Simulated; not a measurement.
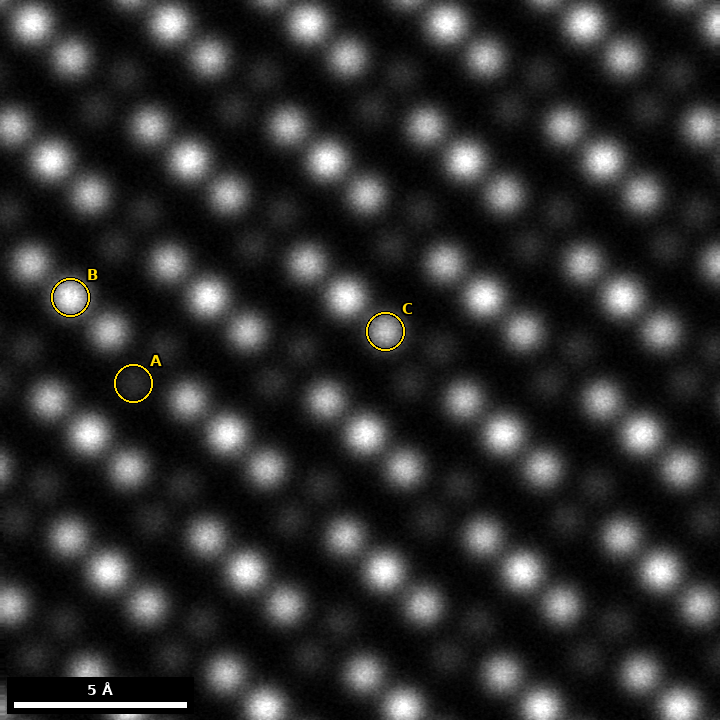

Z-contrast image of ThGe2Os2 (I4/mmm, No. 139) along [111]. Simulation: incoherent imaging, intensity Z^1.7 per atom, probe width 0.88 Å, thin sample. The probe carries 25 % of its weight in a tail 2.5 times as wide. Shot noise and a slight drift were added. Model: the input geometry of an electronic-structure calculation (not necessarily at equilibrium).

Space group I4/mmm (No. 139). a = 4.241 Å, b = 4.241 Å, c = 11.105 Å, α = 90.00°, β = 90.00°, γ = 90.00°
| atom | site | symmetry | x | y | z |
| --- | --- | --- | --- | --- | --- |
| Th | 2a | 4/mmm | 0.0000 | 0.0000 | 0.0000 |
| Os | 4d | -4m2 | 0.0000 | 0.5000 | 0.2500 |
| Ge | 4e | 4mm | 0.0000 | 0.0000 | 0.3740 |

Q: Assign the marked columns.

A: Ge (1 Ge per 6.31 Å along the beam; about 15 % of the brightest peak). B: Th (1 Th per 6.31 Å along the beam; the brightest kind). C: Os (1 Os per 6.31 Å along the beam; about 75 % of the brightest peak). Brightness is counted from the darkest point of the image.

A run of the PBEsol single point behind this (5 atoms in its input) needed 1.8 s of wall time on 4 threads of Intel Xeon Platinum 8488C (Sapphire Rapids). The host was shared, so the time is rough. The program was a development build.
